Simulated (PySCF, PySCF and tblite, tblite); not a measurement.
# C3H5NO: conformers and averaged spectra

Which conformers does C3H5NO (`COCC#N`) populate, and what do their averaged NMR parameters look like?

Programs: PySCF 2.14.0 with density-fitted response routines of our own, and tblite 0.8.0. All values are computed, except where a source is named. Atoms count from 0 throughout.

### 1 The molecule as given

10 atoms, charge 0, multiplicity 1; geometry from: MMFF94s geometry.

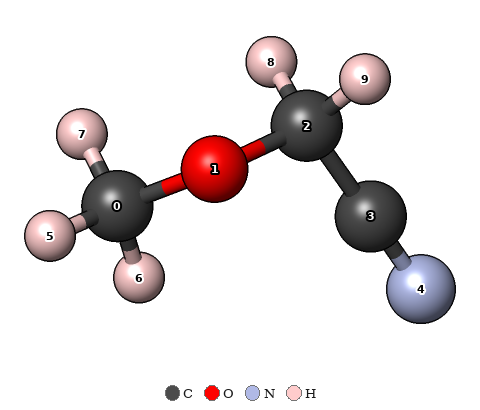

The starting geometry (carbon dark grey, oxygen red, nitrogen light blue, hydrogen pink), atoms numbered.

### 2 GFN2-xTB relaxation, conformer 1

The job: settings as JSON, then the geometry in Å.

```
{"job": {"xc": "GFN2-xTB", "basis": "xTB", "kind": "relax"}, "charge": 0, "multiplicity": 1}
C     -1.327200    -0.081200     0.418400
O     -0.456600     0.884200    -0.160900
C      0.735000     0.278200    -0.708700
C      1.697100    -0.127500     0.304400
N      2.463400    -0.489300     1.118600
H     -2.221700     0.449800     0.790600
H     -0.862200    -0.593800     1.254500
H     -1.653100    -0.795000    -0.333000
H      0.450700    -0.560100    -1.358300
H      1.183500     1.039500    -1.348000
```

On the command line:

```console
> OMP_NUM_THREADS=1 python ens_run.py task.json out
```

This one command runs the whole study; its stages follow in the order run.

What it wrote:

```text
step      E/eV     max force
  0    -432.52177    3.865
  1    -432.17833   13.321
  2    -432.60980    1.119
  3    -432.61886    0.463
  4    -432.62924    0.619
  5    -432.63346    0.477
  6    -432.63615    0.170
  7    -432.63686    0.088
  8    -432.63744    0.132
  9    -432.63782    0.107
 10    -432.63815    0.060
 11    -432.63837    0.059
 12    -432.63859    0.077
 13    -432.63887    0.067
 14    -432.63927    0.069
 15    -432.63974    0.076
 16    -432.64017    0.071
 17    -432.64052    0.073
 18    -432.64084    0.052
 19    -432.64118    0.069
 20    -432.64151    0.071
 21    -432.64176    0.040
 22    -432.64197    0.046
 23    -432.64222    0.064
 24    -432.64256    0.088
 25    -432.64294    0.076
 26    -432.64326    0.049
 27    -432.64350    0.041
 28    -432.64366    0.039
 29    -432.64366    0.039
 30    -432.64370    0.081
 31    -432.64379    0.021
 32    -432.64384    0.024
 33    -432.64394    0.036
 34    -432.64399    0.024
 35    -432.64403    0.025
 36    -432.64407    0.024
 37    -432.64412    0.040
 38    -432.64418    0.039
 39    -432.64422    0.019
 40    -432.64424    0.013
 41    -432.64426    0.016
 42    -432.64429    0.025
 43    -432.64432    0.021
 44    -432.64435    0.021
 45    -432.64438    0.019
 46    -432.64441    0.020
 47    -432.64445    0.024
 48    -432.64449    0.019
 49    -432.64451    0.014
 50    -432.64454    0.020
 51    -432.64456    0.021
 52    -432.64459    0.017
 53    -432.64461    0.021
 54    -432.64465    0.026
 55    -432.64471    0.043
 56    -432.64478    0.050
 57    -432.64486    0.033
 58    -432.64491    0.022
 59    -432.64494    0.016
 60    -432.64496    0.022
 61    -432.64498    0.016
 62    -432.64499    0.007
 63    -432.64499    0.005
 64    -432.64500    0.006
 65    -432.64500    0.003
```

The energy fell by 0.123 eV, and the atoms moved 0.10 Å (root mean square).

**GFN2-xTB relaxation, conformer 2**

The job: settings as JSON, then the geometry in Å.

```
{"job": {"xc": "GFN2-xTB", "basis": "xTB", "kind": "relax"}, "charge": 0, "multiplicity": 1}
C     -1.534300    -0.059500     0.048400
O     -0.346800     0.687400     0.212200
C      0.821200    -0.166000     0.171500
C      2.043200     0.630200     0.340400
N      3.034800     1.209700     0.495800
H     -1.659000    -0.799300     0.843200
H     -1.552500    -0.545200    -0.931900
H     -2.379400     0.642800     0.103800
H      0.745400    -0.922900     0.958200
H      0.836200    -0.672600    -0.797500
```

What it wrote:

```text
step      E/eV     max force
  0    -432.50888    2.245
  1    -432.45575    6.056
  2    -432.55612    0.510
  3    -432.56301    0.370
  4    -432.57503    0.201
  5    -432.57650    0.098
  6    -432.57736    0.086
  7    -432.57795    0.075
  8    -432.57825    0.039
  9    -432.57825    0.039
 10    -432.57831    0.088
 11    -432.57844    0.069
 12    -432.57860    0.043
 13    -432.57903    0.056
 14    -432.57924    0.053
 15    -432.57955    0.041
 16    -432.57977    0.044
 17    -432.58006    0.051
 18    -432.58031    0.047
 19    -432.58044    0.022
 20    -432.58047    0.013
 21    -432.58049    0.011
 22    -432.58050    0.012
 23    -432.58052    0.009
 24    -432.58053    0.006
 25    -432.58053    0.006
 26    -432.58053    0.005
 27    -432.58054    0.005
 28    -432.58054    0.004
```

The energy fell by 0.072 eV, and the atoms moved 0.04 Å (root mean square).

### 3 DFT optimisation, start 1: PBE0-D3(BJ)/def2-SVP

The job: settings as JSON, then the geometry in Å.

```
{"job": {"kind": "geom", "xc": "PBE0", "basis": "def2-SVP", "d3": "d3bj", "grid": 1, "maxiter": 40}, "charge": 0, "multiplicity": 1}
C     -1.295193    -0.081272     0.435770
O     -0.475584     0.856358    -0.222866
C      0.712207     0.308095    -0.740878
C      1.621037    -0.169059     0.288771
N      2.309499    -0.550333     1.117126
H     -2.178529     0.465183     0.758369
H     -0.793854    -0.513642     1.308616
H     -1.592879    -0.891113    -0.242048
H      0.499390    -0.531948    -1.425753
H      1.202789     1.112386    -1.299635
```

What it wrote:

```text
step      E/eV     max force
  0     -6715.54445   1.8937
  1     -6715.57987   0.2113
  2     -6715.58068   0.0402
  3     -6715.58069   0.0033
```

Wall time 11 s (1 thread of Arm Neoverse V1, shared host); peak memory 0.37 GiB.

The energy fell by 0.036 eV, and the atoms moved 0.02 Å (root mean square).

### 4 DFT optimisation, start 2: PBE0-D3(BJ)/def2-SVP

The job: settings as JSON, then the geometry in Å.

```
{"job": {"kind": "geom", "xc": "PBE0", "basis": "def2-SVP", "d3": "d3bj", "grid": 1, "maxiter": 40}, "charge": 0, "multiplicity": 1}
C     -1.529368    -0.048334     0.049496
O     -0.328906     0.659621     0.218698
C      0.806366    -0.171525     0.166859
C      1.875675     0.405395     0.956409
N      2.730770     0.843919     1.572450
H     -1.665662    -0.799366     0.837737
H     -1.565349    -0.548152    -0.926674
H     -2.327122     0.688519     0.109125
H      0.581739    -1.175730     0.569027
H      1.166619    -0.287665    -0.871162
```

What it wrote:

```text
step      E/eV     max force
  0     -6715.43904   1.9523
  1     -6715.48631   0.3892
  2     -6715.49159   0.4893
  3     -6715.44503   1.2721
  4     -6715.50025   0.1657
  5     -6715.50467   0.2668
  6     -6715.50589   0.1984
  7     -6715.50777   0.1749
  8     -6715.50806   0.0892
  9     -6715.50840   0.0430
 10     -6715.50847   0.0544
 11     -6715.50849   0.0184
```

Run time: 30 s. Hardware: 1 thread of Arm Neoverse V1, shared host; peak memory 0.37 GiB.

Relaxing gained 0.069 eV and moved the atoms by 0.27 Å on average (rms).

### 5 Shieldings, conformer 1: PBE0/pcSseg-1

The job: settings as JSON, then the geometry in Å.

```
{"job": {"xc": "PBE0", "basis": "pcSseg-1", "kind": "nmr", "pop": true}, "charge": 0, "multiplicity": 1}
C     -1.297037    -0.073583     0.427921
O     -0.466467     0.857212    -0.212908
C      0.696494     0.313842    -0.734340
C      1.634954    -0.164848     0.298668
N      2.348032    -0.545775     1.126032
H     -2.191307     0.466027     0.765058
H     -0.804890    -0.530098     1.306501
H     -1.606694    -0.883211    -0.260616
H      0.494604    -0.533927    -1.421012
H      1.201192     1.099017    -1.317832
```

What it wrote:

```text
coarse grid: 8512 points
cycle   1  E = -246.8303967883  dE =  5.816e-01  |g| = 6.126e-01  |ddm| = 2.731e+00
cycle   2  E = -246.6313877164  dE =  1.990e-01  |g| = 1.164e+00  |ddm| = 1.284e+00
cycle   3  E = -246.9002953405  dE = -2.689e-01  |g| = 1.775e-01  |ddm| = 8.643e-01
cycle   4  E = -246.9057044945  dE = -5.409e-03  |g| = 7.524e-02  |ddm| = 1.507e-01
cycle   5  E = -246.9068056764  dE = -1.101e-03  |g| = 9.597e-03  |ddm| = 5.383e-02
cycle   6  E = -246.9068253421  dE = -1.967e-05  |g| = 2.493e-03  |ddm| = 8.873e-03
cycle   7  E = -246.9068266376  dE = -1.295e-06  |g| = 5.716e-04  |ddm| = 2.069e-03
final grid: 82688 points
cycle   8  E = -246.9463452364  dE = -1.468e-05  |g| = 9.858e-03  |ddm| = 1.822e-02
cycle   9  E = -246.9463297265  dE =  1.551e-05  |g| = 1.379e-02  |ddm| = 1.317e-02
cycle  10  E = -246.9463628410  dE = -3.311e-05  |g| = 1.328e-03  |ddm| = 8.157e-03
cycle  11  E = -246.9463632095  dE = -3.685e-07  |g| = 3.897e-04  |ddm| = 1.123e-03
cycle  12  E = -246.9463632372  dE = -2.771e-08  |g| = 1.476e-04  |ddm| = 3.183e-04
cycle  13  E = -246.9463632417  dE = -4.445e-09  |g| = 2.419e-05  |ddm| = 9.755e-05
cycle  14  E = -246.9463632418  dE = -1.403e-10  |g| = 4.965e-06  |ddm| = 2.332e-05
converged SCF energy = -246.9463632418

GIAO shielding tensors (ppm)
atom      isotropic    diamagn.    paramagn.     s11        s22        s33       span
  0 C      125.986     246.659    -120.674     92.633    103.876    181.449     88.816
  1 O      326.490     393.891     -67.401    301.162    321.543    356.765     55.603
  2 C      126.376     243.740    -117.364    100.420    105.377    173.329     72.909
  3 C       63.907     262.507    -198.600    -52.955    -47.919    292.596    345.551
  4 N      -51.043     338.717    -389.760   -234.442   -202.780    284.093    518.535
  5 H       27.567      28.549      -0.983     23.788     25.376     33.536      9.748
  6 H       27.649      30.399      -2.750     24.241     26.354     32.351      8.110
  7 H       28.437      29.580      -1.143     25.047     26.112     34.152      9.105
  8 H       27.696      28.279      -0.583     23.212     27.564     32.312      9.101
  9 H       26.973      26.328       0.645     22.361     26.386     32.170      9.809
```

It took 11 s on 1 thread of Arm Neoverse V1, shared host; peak memory 0.53 GiB.

In short: HOMO -8.45 eV, LUMO 0.14 eV; dipole 3.24 D.

The fields below are evaluated on a grid from the run's orbitals.

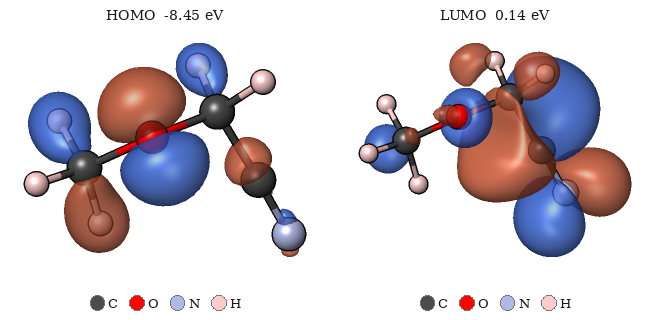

PBE0/pcSseg-1 orbitals near the gap, drawn at the value that encloses 70 % of each; the two colours are the two signs.

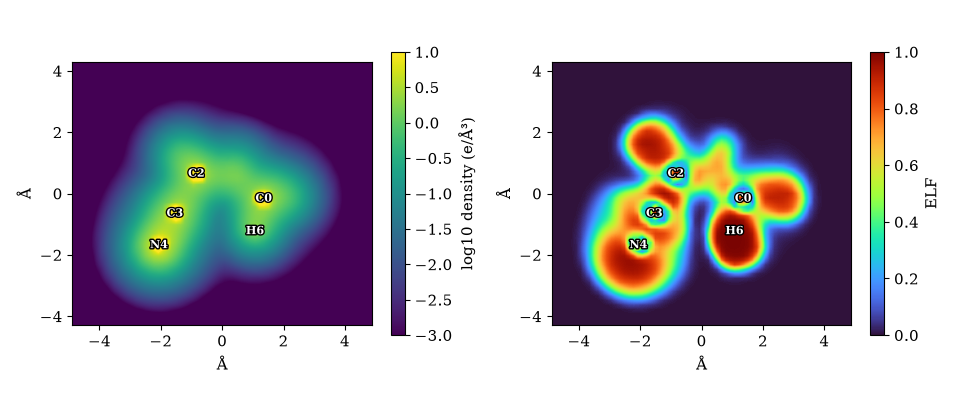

Density (left) and ELF (right) in a plane through or near 5 of the atoms.

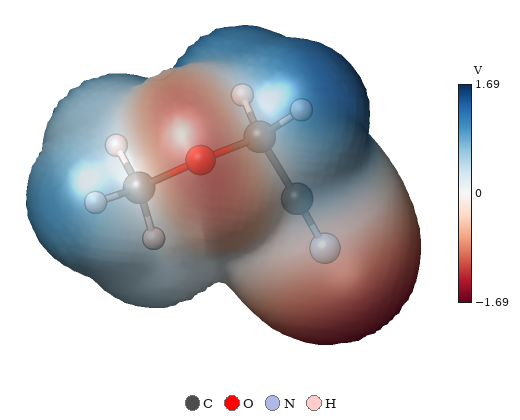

The potential that a unit positive charge feels on the 0.002 e/bohr³ surface, from -1.69 V near N4 to 1.39 V near H9.

### 6 Single-point energy, conformer 1: PBE0/def2-TZVP

Changed since step 5:

```diff
@@ -1,2 +1,2 @@
-{"job": {"xc": "PBE0", "basis": "pcSseg-1", "kind": "nmr", "pop": true}, "charge": 0, "multiplicity": 1}
+{"job": {"xc": "PBE0", "basis": "def2-TZVP", "kind": "sp"}, "charge": 0, "multiplicity": 1}
 C     -1.297037    -0.073583     0.427921
```

What it wrote:

```text
coarse grid: 8512 points
cycle   1  E = -246.9975773901  dE =  5.741e-01  |g| = 6.272e-01  |ddm| = 2.365e+00
cycle   2  E = -246.7874023006  dE =  2.102e-01  |g| = 1.199e+00  |ddm| = 1.426e+00
cycle   3  E = -247.0698817320  dE = -2.825e-01  |g| = 1.777e-01  |ddm| = 9.947e-01
cycle   4  E = -247.0749384950  dE = -5.057e-03  |g| = 8.626e-02  |ddm| = 1.523e-01
cycle   5  E = -247.0763778267  dE = -1.439e-03  |g| = 1.224e-02  |ddm| = 6.804e-02
cycle   6  E = -247.0764094759  dE = -3.165e-05  |g| = 2.720e-03  |ddm| = 1.201e-02
cycle   7  E = -247.0764109709  dE = -1.495e-06  |g| = 6.653e-04  |ddm| = 2.731e-03
final grid: 82688 points
cycle   8  E = -247.0679242408  dE = -3.873e-05  |g| = 9.607e-03  |ddm| = 6.276e-02
cycle   9  E = -247.0679097169  dE =  1.452e-05  |g| = 1.335e-02  |ddm| = 1.278e-02
cycle  10  E = -247.0679404528  dE = -3.074e-05  |g| = 1.468e-03  |ddm| = 7.555e-03
cycle  11  E = -247.0679408824  dE = -4.296e-07  |g| = 4.245e-04  |ddm| = 1.222e-03
cycle  12  E = -247.0679409061  dE = -2.365e-08  |g| = 2.705e-04  |ddm| = 4.510e-04
cycle  13  E = -247.0679409210  dE = -1.488e-08  |g| = 3.196e-05  |ddm| = 1.883e-04
cycle  14  E = -247.0679409212  dE = -2.315e-10  |g| = 6.235e-06  |ddm| = 3.081e-05
converged SCF energy = -247.0679409212
```

Wall time 7.2 s (1 thread of Arm Neoverse V1, shared host); peak memory 0.76 GiB.

This run: HOMO -8.50 eV, LUMO 0.03 eV; dipole 3.30 D.

### 7 Shieldings, conformer 2: PBE0/pcSseg-1

The job: settings as JSON, then the geometry in Å.

```
{"job": {"xc": "PBE0", "basis": "pcSseg-1", "kind": "nmr", "pop": false}, "charge": 0, "multiplicity": 1}
C     -1.524367    -0.026604    -0.011601
O     -0.367316     0.569097     0.496829
C      0.759567    -0.225110     0.336076
C      1.934584     0.459479     0.876332
N      2.874104     0.982357     1.300053
H     -1.759378    -0.978085     0.503841
H     -1.439883    -0.233340    -1.096272
H     -2.353227     0.675058     0.149127
H      0.661874    -1.199622     0.859168
H      0.958805    -0.456548    -0.731587
```

What it wrote:

```text
coarse grid: 8512 points
cycle   1  E = -246.8261835999  dE =  5.985e-01  |g| = 6.154e-01  |ddm| = 2.751e+00
cycle   2  E = -246.6303444405  dE =  1.958e-01  |g| = 1.157e+00  |ddm| = 1.325e+00
cycle   3  E = -246.8973514547  dE = -2.670e-01  |g| = 1.833e-01  |ddm| = 8.939e-01
cycle   4  E = -246.9031862341  dE = -5.835e-03  |g| = 7.461e-02  |ddm| = 1.576e-01
cycle   5  E = -246.9042672609  dE = -1.081e-03  |g| = 9.238e-03  |ddm| = 5.357e-02
cycle   6  E = -246.9042854999  dE = -1.824e-05  |g| = 2.069e-03  |ddm| = 8.543e-03
cycle   7  E = -246.9042864180  dE = -9.181e-07  |g| = 5.284e-04  |ddm| = 1.774e-03
final grid: 82688 points
cycle   8  E = -246.9435721124  dE = -1.542e-05  |g| = 9.641e-03  |ddm| = 1.782e-02
cycle   9  E = -246.9435589598  dE =  1.315e-05  |g| = 1.317e-02  |ddm| = 1.221e-02
cycle  10  E = -246.9435888937  dE = -2.993e-05  |g| = 1.312e-03  |ddm| = 7.510e-03
cycle  11  E = -246.9435892537  dE = -3.600e-07  |g| = 3.965e-04  |ddm| = 1.128e-03
cycle  12  E = -246.9435892841  dE = -3.033e-08  |g| = 1.302e-04  |ddm| = 3.323e-04
cycle  13  E = -246.9435892874  dE = -3.355e-09  |g| = 2.854e-05  |ddm| = 9.008e-05
cycle  14  E = -246.9435892876  dE = -1.951e-10  |g| = 3.732e-06  |ddm| = 2.560e-05
converged SCF energy = -246.9435892876

GIAO shielding tensors (ppm)
atom      isotropic    diamagn.    paramagn.     s11        s22        s33       span
  0 C      125.090     244.549    -119.459     94.480     98.306    182.483     88.003
  1 O      324.359     394.206     -69.847    296.468    319.407    357.203     60.735
  2 C      126.481     244.274    -117.793    101.774    102.348    175.321     73.546
  3 C       63.864     259.319    -195.455    -51.436    -50.462    293.489    344.925
  4 N      -47.054     338.708    -385.762   -223.692   -202.785    285.316    509.008
  5 H       28.244      28.526      -0.282     24.595     25.972     34.163      9.569
  6 H       28.270      29.023      -0.753     24.642     26.004     34.163      9.522
  7 H       27.487      27.846      -0.358     23.757     25.087     33.617      9.860
  8 H       27.612      27.712      -0.100     24.073     26.850     31.914      7.842
  9 H       27.637      28.454      -0.817     24.114     26.886     31.911      7.796
```

It took 6.7 s on 1 thread of Arm Neoverse V1, shared host; peak memory 0.53 GiB.

Key values: HOMO -8.28 eV, LUMO 0.14 eV; dipole 4.82 D.

### 8 Single-point energy, conformer 2: PBE0/def2-TZVP

Changed since step 7:

```diff
@@ -1,2 +1,2 @@
-{"job": {"xc": "PBE0", "basis": "pcSseg-1", "kind": "nmr", "pop": false}, "charge": 0, "multiplicity": 1}
+{"job": {"xc": "PBE0", "basis": "def2-TZVP", "kind": "sp"}, "charge": 0, "multiplicity": 1}
 C     -1.524367    -0.026604    -0.011601
```

What it wrote:

```text
coarse grid: 8512 points
cycle   1  E = -246.9939747345  dE =  5.901e-01  |g| = 6.296e-01  |ddm| = 2.350e+00
cycle   2  E = -246.7852317353  dE =  2.087e-01  |g| = 1.195e+00  |ddm| = 1.577e+00
cycle   3  E = -247.0676692994  dE = -2.824e-01  |g| = 1.804e-01  |ddm| = 1.104e+00
cycle   4  E = -247.0728691336  dE = -5.200e-03  |g| = 8.732e-02  |ddm| = 1.636e-01
cycle   5  E = -247.0743442613  dE = -1.475e-03  |g| = 1.173e-02  |ddm| = 7.005e-02
cycle   6  E = -247.0743733202  dE = -2.906e-05  |g| = 2.234e-03  |ddm| = 1.121e-02
cycle   7  E = -247.0743743636  dE = -1.043e-06  |g| = 5.938e-04  |ddm| = 2.356e-03
final grid: 82688 points
cycle   8  E = -247.0658014309  dE = -4.004e-05  |g| = 9.380e-03  |ddm| = 5.749e-02
cycle   9  E = -247.0657889504  dE =  1.248e-05  |g| = 1.278e-02  |ddm| = 1.191e-02
cycle  10  E = -247.0658167798  dE = -2.783e-05  |g| = 1.390e-03  |ddm| = 7.508e-03
cycle  11  E = -247.0658171723  dE = -3.925e-07  |g| = 3.506e-04  |ddm| = 1.285e-03
cycle  12  E = -247.0658171843  dE = -1.205e-08  |g| = 2.687e-04  |ddm| = 4.265e-04
cycle  13  E = -247.0658171991  dE = -1.474e-08  |g| = 3.615e-05  |ddm| = 1.906e-04
cycle  14  E = -247.0658171994  dE = -3.030e-10  |g| = 4.833e-06  |ddm| = 3.089e-05
converged SCF energy = -247.0658171994
```

Run time: 7.5 s. Hardware: 1 thread of Arm Neoverse V1, shared host; peak memory 0.74 GiB.

This run: HOMO -8.35 eV, LUMO 0.00 eV; dipole 4.74 D.

[end of part 1 of 4]
